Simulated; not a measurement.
# Geometry relaxation of TaH4ClO3F2 (part 2 of 2)

The same run, continued: TaH4ClO3F2; RKS PBE0-D4/def2-SVP. The input holds or restrains some coordinates. It belongs to a series of runs on one base structure; here: pulled along the bonds that form and break, towards end B.

### Trajectory as extended XYZ, continued
```
11
Properties=species:S:1:pos:R:3:forces:R:3 step=3 energy=-25689.33659
Ta   -0.2552    0.1772   -0.0760    1.7675   1.0840  -0.3040
F     2.5330    0.1098   -0.0566   -1.2598   0.5321  -0.3339
F     0.0033    0.0018    1.8821    0.2195   0.1874  -1.9478
O    -0.0328   -0.0476   -1.9989   -1.0395  -1.5058   0.7072
H    -0.6236   -0.7190   -2.3638    0.3235  -0.6071  -0.2812
Cl   -1.3252    2.1096    0.0464   -3.9421   0.0138   1.7377
O    -1.0158   -1.6836    0.0039   -0.4212   2.2436  -0.0185
H    -1.6385   -1.7729    0.7610    0.6278  -0.2418  -0.4814
O     0.6235    1.9295   -1.0210    5.5604  -1.7780  -0.0746
H     1.4818    1.7795   -1.5733   -2.2432   0.3819   0.5478
H     2.1783    0.9118   -0.4511    0.4070  -0.3101   0.4487
11
Properties=species:S:1:pos:R:3:forces:R:3 step=5 energy=-25691.71062
Ta   -0.3340    0.3336   -0.1364    0.6902   0.9803  -0.2974
F     2.7558    0.0210   -0.0289   -0.4462  -0.0593  -0.0767
F     0.0567    0.0476    1.7236    0.4479   0.2646  -0.8093
O    -0.1016   -0.1290   -1.9920   -0.3839  -0.2463   0.0900
H    -0.6170   -0.8441   -2.3733    0.1293  -0.5793   0.0264
Cl   -1.6790    2.1233    0.1659   -1.7587  -0.3442   0.4356
O    -1.0832   -1.4859   -0.0601   -0.6038   0.9647   0.0395
H    -1.5717   -1.7696    0.7392    0.5320   0.0973  -0.4083
O     0.6667    1.8901   -0.9257    2.0847  -1.4337   0.9427
H     1.3692    1.7732   -1.5931   -0.7567   0.1379  -0.0762
H     2.4667    0.8359   -0.3665    0.0652   0.2179   0.1337
11
Properties=species:S:1:pos:R:3:forces:R:3 step=7 energy=-25692.98331
Ta   -0.3738    0.4357   -0.1655    0.7065   0.9310  -0.3072
F     2.7108   -0.1178   -0.0532   -0.1343   0.5617  -0.2022
F     0.2294    0.1127    1.6020    0.1740   0.1632  -0.4158
O    -0.1795   -0.0988   -1.9994   -0.1640  -0.1418  -0.1483
H    -0.5462   -0.9426   -2.3080    0.1480   0.1561   0.2341
Cl   -2.0353    1.9711    0.1814   -0.3529  -0.3178  -0.0461
O    -1.2093   -1.3144   -0.1065   -0.2015   0.1284   0.3312
H    -1.4924   -1.7261    0.7274    0.1765   0.1435  -0.2793
O     0.8604    1.8591   -0.7941    0.3449  -1.2092  -0.0610
H     1.2580    1.8151   -1.6896   -0.4908   0.1358   0.6917
H     2.7067    0.8022   -0.2420   -0.2063  -0.5508   0.2028
11
Properties=species:S:1:pos:R:3:forces:R:3 step=9 energy=-25693.27554
Ta   -0.4096    0.5150   -0.1995    0.8232   0.7986  -0.4287
F     2.5954   -0.3650   -0.2101   -0.1062  -0.0786  -0.0153
F     0.3369    0.3126    1.5190   -0.0208   0.0340  -0.0570
O    -0.1990   -0.0265   -2.0163   -0.0878  -0.0199  -0.0559
H    -0.4497   -0.9268   -2.2616    0.0090   0.0317  -0.0111
Cl   -2.2897    1.8069    0.0282   -0.0076  -0.0248  -0.0402
O    -1.1548   -1.2537   -0.0420    0.0747   0.0071   0.1815
H    -1.3201   -1.6900    0.8018    0.0349  -0.0758  -0.0071
O     0.9524    1.8687   -0.6938   -0.5009  -0.8247   0.4270
H     1.2187    1.9952   -1.6121   -0.0151   0.0231   0.0259
H     2.6483    0.5596   -0.1608   -0.2035   0.1293  -0.0192
11
Properties=species:S:1:pos:R:3:forces:R:3 step=11 energy=-25693.36986
Ta   -0.4433    0.5635   -0.2600    0.9538   0.4863  -0.2714
F     2.4594   -0.5938   -0.2200   -0.1784   0.0281   0.0193
F     0.2693    0.5027    1.4928   -0.0213   0.0295   0.0138
O    -0.3228    0.0443   -2.0855   -0.1215  -0.1344   0.0625
H    -0.4918   -0.8641   -2.3676    0.0719   0.0853  -0.0729
Cl   -2.3750    1.7911   -0.1518    0.0301   0.0218   0.0116
O    -0.9971   -1.2442    0.0699    0.0492   0.0083   0.2500
H    -0.9386   -1.7469    0.8969    0.0734   0.1871  -0.2972
O     1.0389    1.8358   -0.6240   -0.6172  -0.4635  -0.2891
H     1.1880    2.1879   -1.5261   -0.0975  -0.3869   0.6609
H     2.5416    0.3197   -0.0719   -0.1424   0.1384  -0.0875
11
Properties=species:S:1:pos:R:3:forces:R:3 step=13 energy=-25693.43485
Ta   -0.5125    0.6077   -0.2636    1.3069   0.5429  -0.3545
F     2.3215   -0.6939   -0.1018   -0.1367  -0.0741  -0.0244
F     0.1592    0.6607    1.5102   -0.0577   0.0165   0.0041
O    -0.4932    0.1367   -2.1025   -0.0817  -0.3308  -0.1284
H    -0.4502   -0.7303   -2.5321    0.0024   0.3272   0.1025
Cl   -2.4629    1.7962   -0.0995   -0.0635   0.0546   0.0077
O    -0.8444   -1.2312    0.0841    0.0032  -0.1910   0.2355
H    -0.5427   -1.7223    0.8622   -0.0492   0.1569  -0.1790
O     1.0449    1.7821   -0.6473   -0.6831  -0.6821   0.2641
H     1.2599    1.9731   -1.5714   -0.1096  -0.0880   0.1273
H     2.4490    0.2172    0.0143   -0.1310   0.2680  -0.0548
11
Properties=species:S:1:pos:R:3:forces:R:3 step=15 energy=-25693.44158
Ta   -0.5164    0.5994   -0.2676    0.9914   0.5309  -0.0260
F     2.3123   -0.7180   -0.0893   -0.0165   0.4753  -0.0092
F     0.0982    0.6955    1.5277   -0.0496  -0.0107  -0.0535
O    -0.5274    0.1523   -2.1129    0.0693  -0.4599  -0.1241
H    -0.4258   -0.6839   -2.5940   -0.0498   0.4122   0.1452
Cl   -2.4650    1.8027   -0.1187    0.0143   0.0002  -0.0041
O    -0.8316   -1.2398    0.1106    0.1259  -0.1168   0.2329
H    -0.4930   -1.7000    0.8954   -0.1117   0.1830  -0.2696
O     1.0564    1.7628   -0.6112   -0.6582  -0.7365  -0.0034
H     1.2181    1.9268   -1.5529   -0.0217   0.0064   0.1669
H     2.5029    0.1982   -0.0344   -0.2935  -0.2842  -0.0552
11
Properties=species:S:1:pos:R:3:forces:R:3 step=17 energy=-25693.45619
Ta   -0.5127    0.5921   -0.2615    0.9403   0.4898  -0.1872
F     2.3108   -0.7402   -0.1192   -0.1816  -0.2519  -0.0359
F     0.0756    0.7110    1.5393    0.0001   0.0041  -0.0258
O    -0.5226    0.1284   -2.0988   -0.0212   0.0278   0.1177
H    -0.4013   -0.6475   -2.6508    0.0088  -0.0157  -0.0553
Cl   -2.4631    1.7948   -0.1319    0.0008  -0.0051  -0.0048
O    -0.8138   -1.2443    0.1386    0.0050   0.0306  -0.0232
H    -0.4816   -1.6745    0.9349   -0.0018   0.0044   0.0129
O     1.0572    1.7582   -0.6077   -0.6735  -0.7710   0.2371
H     1.2077    1.9515   -1.5417    0.0194   0.0113  -0.0166
H     2.4725    0.1666   -0.0486   -0.0963   0.4757  -0.0190
11
Properties=species:S:1:pos:R:3:forces:R:3 step=19 energy=-25693.45747
Ta   -0.5090    0.5805   -0.2641    0.9186   0.5505  -0.2746
F     2.3326   -0.7177   -0.1667   -0.1453  -0.0396   0.0143
F     0.0950    0.6945    1.5302    0.0161   0.0043   0.0466
O    -0.5270    0.1123   -2.0945   -0.0441   0.0603   0.0833
H    -0.4076   -0.6331   -2.6856    0.0260  -0.0486  -0.0585
Cl   -2.4557    1.7877   -0.1262   -0.0067  -0.0049   0.0042
O    -0.8213   -1.2526    0.1454    0.0087  -0.0052   0.0058
H    -0.5196   -1.6612    0.9651    0.0000  -0.0050   0.0017
O     1.0516    1.7574   -0.6129   -0.6599  -0.7623   0.2867
H     1.2238    1.9439   -1.5437    0.0106   0.0065  -0.0367
H     2.4660    0.1841    0.0057   -0.1239   0.2439  -0.0728
```

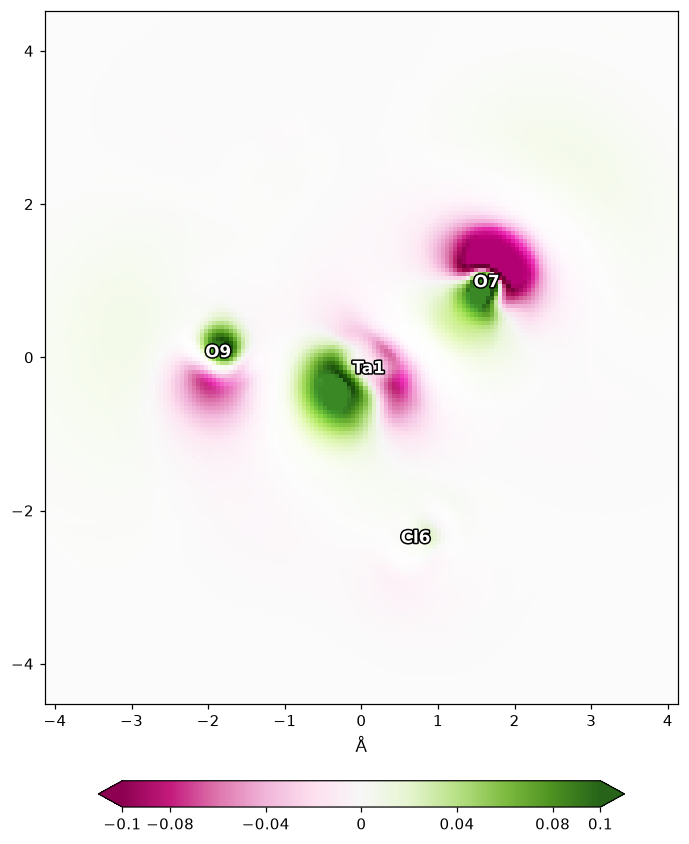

**Figure 1.** The LUMO on the plane of atoms Cl6, Ta1 and O7 (values in Å⁻³ᐟ²; the overall sign is arbitrary). Its weight (Hirshfeld) is mainly on Ta1 (70 %) and O4 (10 %). Its energy is −1.66 eV.

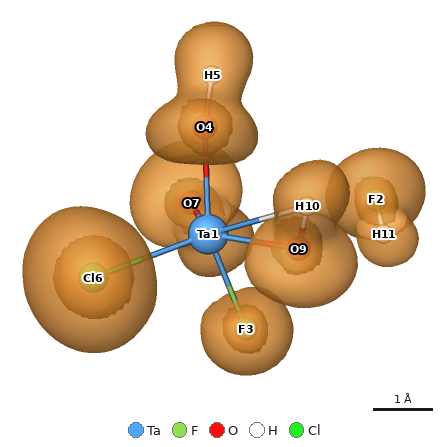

**Figure 2.** Isosurface of the electron localisation function at 0.75 (orange), seen from the side. Only the valence region is drawn (cores and ρ < 0.01 e/Å³ removed). Values along some short contacts: Ta1···F2 (3.13 Å): the ELF is only about 0 between them. Ta–O (1.89 Å): the ELF peaks at about 0.80 in the valence shell of O, 0.6 Å from its nucleus, and drops to about 0.25 between the two atoms.

This output came from the following input.

### Input file
```yaml
crystal:
  periodic: [false, false, false]
  atoms:
    - { symbol: Ta, position_ang: [0.0, 0.0, 0.0] }
    - { symbol: F, position_ang: [2.28, 0.0, 0.0] }
    - { symbol: F, position_ang: [0.0, 0.0, 1.93] }
    - { symbol: O, position_ang: [0.0, 0.0, -2.02] }
    - { symbol: H, position_ang: [-0.6343, -0.71, -2.3571] }
    - { symbol: Cl, position_ang: [-1.235, 2.139, 0.0] }
    - { symbol: O, position_ang: [-1.01, -1.7493, 0.0] }
    - { symbol: H, position_ang: [-1.6563, -1.7655, 0.776] }
    - { symbol: O, position_ang: [0.7315, 1.9594, -1.004] }
    - { symbol: H, position_ang: [1.5389, 1.763, -1.5782] }
    - { symbol: H, position_ang: [1.9139, 1.1594, -0.594] }
basis:
  gaussian: { orbitals: def2-SVP }
hamiltonian:
  xc: pbe0
  dispersion: d4
relax:
  f_tol: 0.15
  max_steps: 25
  restrain:
    - { distance: [0, 8], at: 2.02, k: 30.0 }
    - { distance: [10, 1], at: 0.92, k: 30.0 }
    - { distance: [0, 1], at: 3.13, k: 30.0 }
    - { distance: [10, 8], at: 2.21, k: 30.0 }
output:
  orbitals: {}
```

Command:
```bash
dft run input.yaml --threads 4 --pin off --max-ram 5120MiB --backend cpu --events-out ev --progress --plain --runs-dir out
```

### Results in brief

```csv
quantity,value
outcome,converged under the restraints of the input
total energy,−25693.4575 eV
mean-field energy,−25693.2549 eV
"largest force (length of the vector) at the end, held atoms and coordinates included",1.106 eV/Å
hardware,"4 threads of Arm Neoverse V2, 24 GiB of memory available, shared host"
wall time,56 s (CPU time 3.5 min)
peak memory,0.43 GiB
```
